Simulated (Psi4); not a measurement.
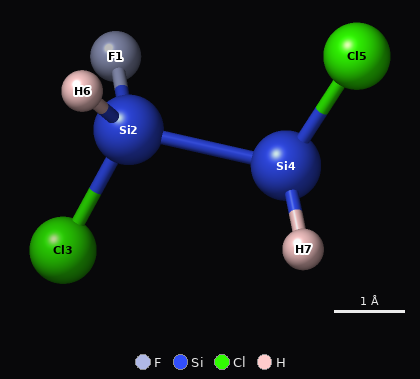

**Figure 1.** The structure (ball-and-stick view, seen at a tilt; atoms are numbered from 1 in the order of the input). Bond lengths as drawn: Cl–Si 2.04 to 2.06 Å, F–Si 1.59 Å, H–Si 1.48 to 1.49 Å and Si–Si 2.33 Å.

Single-point calculation of Si₂H₂Cl₂F

- system: Si₂H₂Cl₂F, multiplicity 2, SMILES F[SiH](Cl)[SiH]Cl
- method: PBE0/def2-SVPD, UKS (Psi4 1.11)

The geometry comes from this level: PBE0-D4/def2-TZVP.

Input file (run.py)
```python
import psi4

psi4.set_memory(1600000000)
psi4.set_num_threads(1)
psi4.set_output_file('run.log', False)

molecule = psi4.geometry("""
0 2
F     -2.013600     0.437700     0.674000
Si    -0.421800     0.421400     0.720800
Cl     0.175200    -0.429100     2.481300
Si     0.367900    -0.963000    -0.984300
Cl     0.120200    -0.058000    -2.815000
H      0.026300     1.832500     0.704400
H      1.806900    -1.309400    -0.827000
units angstrom
symmetry c1
""")

options = {'basis': 'def2-SVPD', 'reference': 'uks', 'scf_type': 'df', 'guess': 'sap'}
psi4.set_options(options)

e, wfn = psi4.energy("pbe0", molecule=molecule, return_wfn=True)
print('E =', round(e, 9))
```

Machine: 1 thread of Intel Xeon (Granite Rapids), 16 GiB of memory available, shared host.

Launch command:
```bash
python run.py
```

The program's output
```
h
    h
    h

    -----------------------------------------------------------------------

    Memory:     1.5 GiB
    Threads:    1
                ecpint, einsums, f̶o̶r̶t̶e̶, gauxc, gcp, g̶d̶m̶a̶, geometric, g̶p̶u̶_̶d̶f̶c̶c̶,
                i̶n̶t̶e̶g̶r̶a̶t̶o̶r̶x̶x̶, i̶p̶i̶, libefp, m̶d̶i̶, m̶p̶2̶d̶, m̶r̶c̶c̶, ooo,
                o̶p̶e̶n̶f̶e̶r̶m̶i̶o̶n̶p̶s̶i̶4̶, pcmsolver, p̶s̶i̶4̶f̶o̶c̶k̶c̶i̶, p̶s̶i̶x̶a̶s̶,
                p̶y̶e̶i̶n̶s̶u̶m̶s̶, r̶e̶s̶p̶, s̶i̶m̶i̶n̶t̶, s̶n̶s̶m̶p̶2̶,
                v̶2̶r̶d̶m̶_̶c̶a̶s̶s̶c̶f̶

   => Loading Basis Set <=

    Name: DEF2-SVPD
    Role: ORBITAL
    Keyword: BASIS

         ---------------------------------------------------------
                                   SCF
                              UKS Reference
                        1 Threads,   1525 MiB Core
         ---------------------------------------------------------

  ==> Geometry <==

    Molecular point group: c1
    Full point group: C1

    Geometry (in Angstrom), charge = 0, multiplicity = 2:

       Center              X                  Y                   Z               Mass
    ------------   -----------------  -----------------  -----------------  -----------------
         F           -1.825820944418     0.596596838249     0.717290803035    18.998403162730
         SI          -0.234020944418     0.580296838249     0.764090803035    27.976926534650
         CL           0.362979055582    -0.270203161751     2.524590803035    34.968852682000
         SI           0.555679055582    -0.804103161751    -0.941009196965    27.976926534650
         CL           0.307979055582     0.100896838249    -2.771709196965    34.968852682000
         H            0.214079055582     1.991396838249     0.747690803035     1.007825032230
         H            1.994679055582    -1.150503161751    -0.783709196965     1.007825032230

  Running in c1 symmetry.

  Rotational constants: A =      0.13655  B =      0.02982  C =      0.02576 [cm^-1]
  Rotational constants: A =   4093.76013  B =    894.04446  C =    772.23288 [MHz]
  Nuclear repulsion =  404.849680423540917

  Charge       = 0
  Multiplicity = 2
  Electrons    = 73
  Nalpha       = 37
  Nbeta        = 36

  ==> Algorithm <==

  SCF Algorithm Type is DF.
  DIIS enabled.
  MOM disabled.
  Fractional occupation disabled.
  Guess Type is SAP.
  Energy threshold   = 1.00e-06
  Density threshold  = 1.00e-06
  Integral threshold = 1.00e-12

  ==> Primary Basis <==

  Basis Set: DEF2-SVPD
    Blend: DEF2-SVPD
    Number of shells: 59
    Number of basis functions: 141
    Number of Cartesian functions: 151
    Spherical Harmonics?: true
    Max angular momentum: 2

  ==> DFT Potential <==

   => LibXC <=

    Version 7.1.2

   => Composite Functional: PBE0 <=

    PBE0 Hyb-GGA Exchange-Correlation Functional

    Deriv               =              1
    GGA                 =           TRUE
    Meta                =          FALSE

    Exchange Hybrid     =           TRUE
    MP2 Hybrid          =          FALSE

   => Exchange Functionals <=

    0.7500   Perdew, Burke & Ernzerhof

   => Exact (HF) Exchange <=

    0.2500               HF

   => Correlation Functionals <=

    1.0000   Perdew, Burke & Ernzerhof

   => LibXC Density Thresholds  <==

    XC_HYB_GGA_XC_PBEH:  1.00E-15

   => Molecular Quadrature <=

    Radial Scheme          =       TREUTLER
    Pruning Scheme         =           NONE
    Nuclear Scheme         =       TREUTLER

    Blocking Scheme        =         OCTREE
    BS radius alpha        =              1
    Pruning alpha          =              1
    Radial Points          =             75
    Spherical Points       =            302
    Total Points           =         151243
    Total Blocks           =           1215
    Max Points             =            256
    Max Functions          =            133
    Weights Tolerance      =       1.00E-15

   => Loading Basis Set <=

    Name: (DEF2-SVPD AUX)
    Role: JKFIT
    Keyword: DF_BASIS_SCF

  ==> Integral Setup <==

  DFHelper Memory: AOs need 0.096 GiB; user supplied 0.640 GiB.
  SCF_SUBTYPE=INCORE selected. In-core MEM_DF algorithm will be used.
  Using in-core AOs.

  ==> MemDFJK: Density-Fitted J/K Matrices <==

    J tasked:                   Yes
    K tasked:                   Yes
    wK tasked:                   No
    Memory [MiB]:               655
    Algorithm:                 Core
    Schwarz Cutoff:           1E-12
    Mask sparsity (%):       4.0441
    Fitting Condition:        1E-10

   => Auxiliary Basis Set <=

  Basis Set: (DEF2-SVPD AUX)
    Blend: DEF2-UNIVERSAL-JKFIT
    Number of shells: 189
    Number of basis functions: 625
    Number of Cartesian functions: 753
    Spherical Harmonics?: true
    Max angular momentum: 4

  Cached 100.0% of DFT collocation blocks in 0.477 [GiB].

  Minimum eigenvalue in the overlap matrix is 4.2011924064E-04.
  Reciprocal condition number of the overlap matrix is 5.4047665226E-05.
    Using symmetric orthogonalization.

  ==> Pre-Iterations <==

  ==> SAP guess <==

   => Molecular Quadrature <=

    Radial Scheme          =       TREUTLER
    Pruning Scheme         =           NONE
    Nuclear Scheme         =       TREUTLER

    Blocking Scheme        =         OCTREE
    BS radius alpha        =              1
    Pruning alpha          =              1
    Radial Points          =             75
    Spherical Points       =            302
    Total Points           =         151245
    Total Blocks           =           1215
    Max Points             =            256
    Max Functions          =            133
    Weights Tolerance      =       1.00E-15

   -------------------------------------------------------
    Irrep   Nso     Nmo     Nalpha   Nbeta   Ndocc  Nsocc
   -------------------------------------------------------
     A        141     141      37      36      36       1
   -------------------------------------------------------
    Total     141     141      37      36      36       1
   -------------------------------------------------------

  ==> Iterations <==

                           Total Energy        Delta E     RMS |[F,P]|

   @DF-UKS iter   1: -1598.42963450761545   -1.59843e+03   8.43981e-03 ADIIS/DIIS
   @DF-UKS iter   2: -1597.89119399056904    5.38441e-01   1.01942e-02 ADIIS/DIIS
   @DF-UKS iter   3: -1599.36598347540485   -1.47479e+00   8.73908e-04 ADIIS/DIIS
   @DF-UKS iter   4: -1599.37030578545910   -4.32231e-03   9.27277e-04 ADIIS/DIIS
   @DF-UKS iter   5: -1599.37709102680606   -6.78524e-03   1.77017e-04 ADIIS/DIIS
   @DF-UKS iter   6: -1599.37747048391907   -3.79457e-04   5.48811e-05 DIIS
   @DF-UKS iter   7: -1599.37753960798455   -6.91241e-05   1.64543e-05 DIIS
   @DF-UKS iter   8: -1599.37754807670490   -8.46872e-06   5.98339e-06 DIIS
   @DF-UKS iter   9: -1599.37754889041344   -8.13709e-07   2.46065e-06 DIIS
   @DF-UKS iter  10: -1599.37754903815085   -1.47737e-07   8.11638e-07 DIIS
  Energy and wave function converged.

  ==> Post-Iterations <==

   Electrons on quadrature grid:
      Nalpha   =   37.0000037664 ; deviation = 3.766e-06
      Nbeta    =   36.0000025018 ; deviation = 2.502e-06
      Ntotal   =   73.0000062682 ; deviation = 6.268e-06

   @Spin Contamination Metric:   3.798723420E-03
   @S^2 Expected:                7.500000000E-01
   @S^2 Observed:                7.537987234E-01
   @S   Expected:                5.000000000E-01
   @S   Observed:                5.000000000E-01

    Orbital Energies [Eh]
    ---------------------

    Alpha Occupied:

       1A   -101.710223     2A   -101.709584     3A    -66.342839
       4A    -66.304356     5A    -24.796475     6A     -9.559237
       7A     -9.558414     8A     -7.298015     9A     -7.297324
      10A     -7.292459    11A     -7.292253    12A     -7.292036
      13A     -7.290966    14A     -5.423867    15A     -5.393015
      16A     -3.763702    17A     -3.761855    18A     -3.758883
      19A     -3.733241    20A     -3.730478    21A     -3.726871
      22A     -1.226970    23A     -0.876022    24A     -0.872958
      25A     -0.608293    26A     -0.556041    27A     -0.497421
      28A     -0.493477    29A     -0.482355    30A     -0.427204
      31A     -0.410900    32A     -0.398511    33A     -0.382639
      34A     -0.370562    35A     -0.364060    36A     -0.324227
      37A     -0.248176

    Alpha Virtual:

      38A     -0.045040    39A     -0.023630    40A      0.005495
      41A      0.019340    42A      0.024469    43A      0.044244
      44A      0.052107    45A      0.066478    46A      0.069066
      47A      0.076403    48A      0.084957    49A      0.088727
      50A      0.095434    51A      0.105755    52A      0.119998
      53A      0.127068    54A      0.136402    55A      0.146311
      56A      0.151252    57A      0.172299    58A      0.180400
      59A      0.189595    60A      0.199982    61A      0.210628
      62A      0.213617    63A      0.226212    64A      0.245826
      65A      0.257869    66A      0.260412    67A      0.273883
      68A      0.278218    69A      0.294528    70A      0.306820
      71A      0.309658    72A      0.319931    73A      0.323538
      74A      0.335092    75A      0.339011    76A      0.348604
      77A      0.360671    78A      0.371131    79A      0.378254
      80A      0.394623    81A      0.403268    82A      0.428816
      83A      0.447912    84A      0.466513    85A      0.471851
      86A      0.505404    87A      0.534853    88A      0.557297
      89A      0.596440    90A      0.596866    91A      0.612595
      92A      0.619964    93A      0.642878    94A      0.649558
      95A      0.676266    96A      0.694671    97A      0.698250
      98A      0.725989    99A      0.761432   100A      0.775216
     101A      0.791899   102A      0.807963   103A      0.863371
     104A      0.877948   105A      0.888167   106A      0.918162
     107A      0.931430   108A      0.944509   109A      0.974199
     110A      0.982826   111A      0.986789   112A      0.989829
     113A      0.996243   114A      1.023465   115A      1.027670
     116A      1.056769   117A      1.080955   118A      1.089038
     119A      1.160886   120A      1.178092   121A      1.183409
     122A      1.214537   123A      1.241570   124A      1.268930
     125A      1.465112   126A      1.493065   127A      1.537432
     128A      1.590009   129A      1.721934   130A      1.765874
     131A      1.775546   132A      1.800228   133A      1.825186
     134A      2.122947   135A      2.153162   136A      2.198415
     137A      3.341770   138A      3.350414   139A      3.363965
     140A      3.365273   141A      3.561992

    Beta Occupied:

       1A   -101.710212     2A   -101.708903     3A    -66.342582
       4A    -66.301075     5A    -24.796605     6A     -9.559228
       7A     -9.557757     8A     -7.298039     9A     -7.296654
      10A     -7.292354    11A     -7.292070    12A     -7.290607
      13A     -7.290290    14A     -5.423526    15A     -5.388589
      16A     -3.763464    17A     -3.761173    18A     -3.758564
      19A     -3.728158    20A     -3.724454    21A     -3.722331
      22A     -1.227250    23A     -0.875640    24A     -0.868809
      25A     -0.601944    26A     -0.541962    27A     -0.496184
      28A     -0.493498    29A     -0.479827    30A     -0.421167
      31A     -0.407679    32A     -0.395243    33A     -0.371445
      34A     -0.367899    35A     -0.362738    36A     -0.317473

    Beta Virtual:

      37A     -0.124385    38A     -0.036663    39A     -0.008036
      40A      0.018747    41A      0.025729    42A      0.030551
      43A      0.051423    44A      0.058925    45A      0.072059
      46A      0.073739    47A      0.081415    48A      0.089174
      49A      0.091127    50A      0.099377    51A      0.108990
      52A      0.123652    53A      0.131019    54A      0.144033
      55A      0.151091    56A      0.156364    57A      0.179040
      58A      0.190037    59A      0.193693    60A      0.205993
      61A      0.214203    62A      0.218763    63A      0.229647
      64A      0.249017    65A      0.262952    66A      0.268172
      67A      0.281360    68A      0.282472    69A      0.300145
      70A      0.314569    71A      0.315409    72A      0.323311
      73A      0.327903    74A      0.339506    75A      0.342563
      76A      0.353510    77A      0.366411    78A      0.374422
      79A      0.382795    80A      0.398051    81A      0.410392
      82A      0.433221    83A      0.451758    84A      0.473665
      85A      0.477289    86A      0.516902    87A      0.543802
      88A      0.566572    89A      0.605130    90A      0.611612
      91A      0.623073    92A      0.627865    93A      0.652534
      94A      0.658860    95A      0.685765    96A      0.699841
      97A      0.717156    98A      0.733607    99A      0.776175
     100A      0.779888   101A      0.799994   102A      0.810976
     103A      0.866391   104A      0.880448   105A      0.889855
     106A      0.920686   107A      0.935131   108A      0.948280
     109A      0.976910   110A      0.987065   111A      0.989935
     112A      0.990811   113A      0.999630   114A      1.027645
     115A      1.029571   116A      1.060999   117A      1.085591
     118A      1.092379   119A      1.165463   120A      1.182723
     121A      1.186154   122A      1.216997   123A      1.242951
     124A      1.269696   125A      1.465923   126A      1.497017
     127A      1.538830   128A      1.590618   129A      1.728763
     130A      1.769451   131A      1.778774   132A      1.801962
     133A      1.827532   134A      2.124951   135A      2.158489
     136A      2.202031   137A      3.341714   138A      3.350206
     139A      3.363840   140A      3.365153   141A      3.562036

    Final Occupation by Irrep:
              A
    DOCC [    36 ]
    SOCC [     1 ]
    NA   [    37 ]
    NB   [    36 ]

  @DF-UKS Final Energy: -1599.37754903815085

   => Energetics <=

    Nuclear Repulsion Energy =            404.8496804235409172
    One-Electron Energy =               -3019.3981775890260906
    Two-Electron Energy =                1097.4589456246674217
    DFT Exchange-Correlation Energy =     -82.2879974973332793
    Empirical Dispersion Energy =           0.0000000000000000
    VV10 Nonlocal Energy =                  0.0000000000000000
    Total Energy =                      -1599.3775490381508462

  UHF NO Occupations:
  HONO-2 :   35  A 1.9998171
  HONO-1 :   36  A 1.9985226
  HONO-0 :   37  A 1.0000000
  LUNO+0 :   38  A 0.0014774
  LUNO+1 :   39  A 0.0001829
  LUNO+2 :   40  A 0.0001146
  LUNO+3 :   41  A 0.0000794

Computation Completed

Properties will be evaluated at   0.000000,   0.000000,   0.000000 [a0]

Properties computed using the SCF density matrix

 Multipole Moments:

 ------------------------------------------------------------------------------------
     Multipole            Electronic (a.u.)      Nuclear  (a.u.)        Total (a.u.)
 ------------------------------------------------------------------------------------

 L = 1.  Multiply by 2.5417464519 to convert [e a0] to [Debye]
 Dipole X            :         -2.7103838            3.1858346            0.4754508
 Dipole Y            :         -0.4086505            0.3756193           -0.0330312
 Dipole Z            :          0.4512186           -0.4880622           -0.0368436
 Magnitude           :                                                    0.4780187

 ------------------------------------------------------------------------------------

	total time  =          8 seconds =       0.13 minutes
```

Results in brief

```json
{"quantity": "outcome", "value": "converged"}
{"quantity": "total energy", "value": "−1599.377549 hartree"}
{"quantity": "basis functions", "value": "141"}
{"quantity": "⟨S²⟩", "value": "0.754"}
{"quantity": "dipole moment", "value": "1.22 D"}
{"quantity": "wall time", "value": "9.9 s"}
{"quantity": "peak memory", "value": "0.8 GiB"}
```
